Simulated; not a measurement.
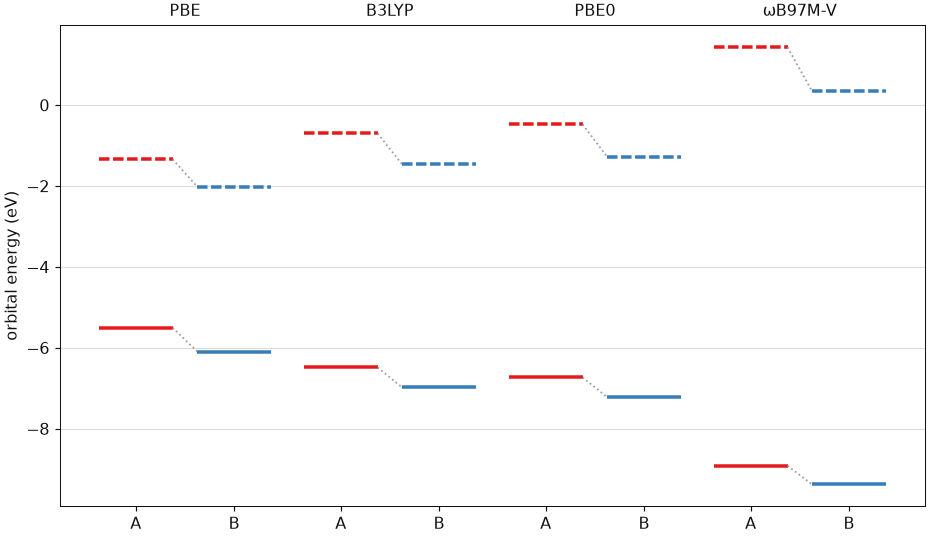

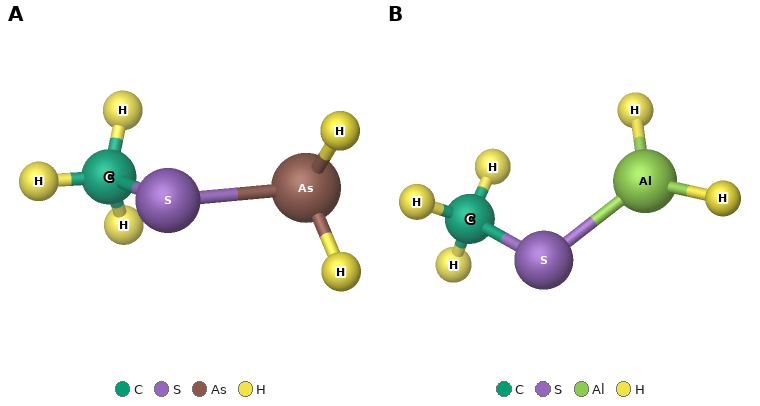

One change: A, CH₅AsS (SMILES CS[AsH2]), becomes B, CH₅AlS (SMILES C[S][AlH2]). AsH₂ on S is replaced by AlH₂. HOMO (solid) and LUMO (dashed) computed in def2-TZVPP at PBE0-D4/def2-TZVP geometries, both minima by their frequencies, gas phase. Empty levels above zero depend strongly on the basis.

Q: What does the change do to HOMO and LUMO?

A: PBE: the HOMO falls by 0.59 eV, the LUMO falls by 0.68 eV, and the separation goes from 4.16 to 4.08 eV. B3LYP: the HOMO falls by 0.49 eV, the LUMO falls by 0.77 eV, and the separation goes from 5.79 to 5.51 eV. PBE0: the HOMO falls by 0.49 eV, the LUMO falls by 0.80 eV, and the separation goes from 6.25 to 5.94 eV. ωB97M-V: the HOMO falls by 0.46 eV, the LUMO falls by 1.09 eV, and the separation goes from 10.35 to 9.72 eV.

Q: Do the functionals agree on the effect?

A: They agree on the direction for both levels; the HOMO shift lies between −0.59 and −0.46 eV and the LUMO shift between −1.09 and −0.68 eV, while the separations themselves differ by up to 6.2 eV between functionals.
